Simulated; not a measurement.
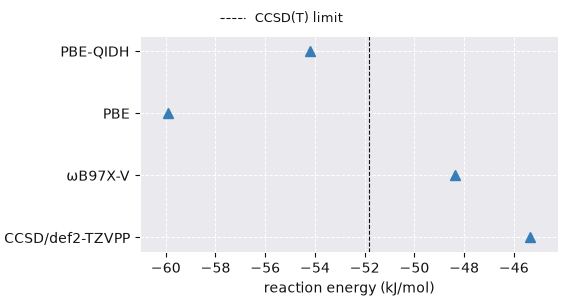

Electronic reaction energy of SiSbNH₆ ([SiH3][NH][SbH2]) + CH₄S (CS) → CH₅SSb (C[S][SbH2]) + SiNH₅ (N[SiH3]) (SMILES in brackets) at several levels (functionals in def2-TZVPP unless a basis is named), isolated molecules at PBE0-D4 triple-zeta geometries, minima by their frequencies, no zero-point or thermal terms. The line is frozen-core CCSD(T) at the basis limit (MP2 extrapolated from triple and quadruple zeta, plus CCSD(T) less MP2 in a smaller set). PBE-QIDH holds a correlation term that converges slowly with the basis, so part of the distance to the limit is basis error. No dispersion term is added to PBE-QIDH and PBE. The distance of CCSD/def2-TZVPP to the limit includes basis error. Core potentials past Kr. The limit lies 5.8 kJ/mol from CCSD(T)/def2-TZVPP, so the line itself is uncertain by a part of that.

Question: What range do the values span, the line included?

Answer: From −59.9 kJ/mol (PBE) to −45.4 kJ/mol (CCSD/def2-TZVPP).

Question: Give the values.

Answer:
```tsv
level	kJ/mol	less CCSD(T) limit
PBE-QIDH	−54.2	−2.4
PBE	−59.9	−8.1
ωB97X-V	−48.4	3.4
CCSD/def2-TZVPP	−45.4	6.4
CCSD(T) limit	−51.8	0.0
```

Note: outer-core shells are correlated without core-valence functions, which makes the correlated values less sure; spin-orbit coupling is left out, and with Sb it can shift these values.
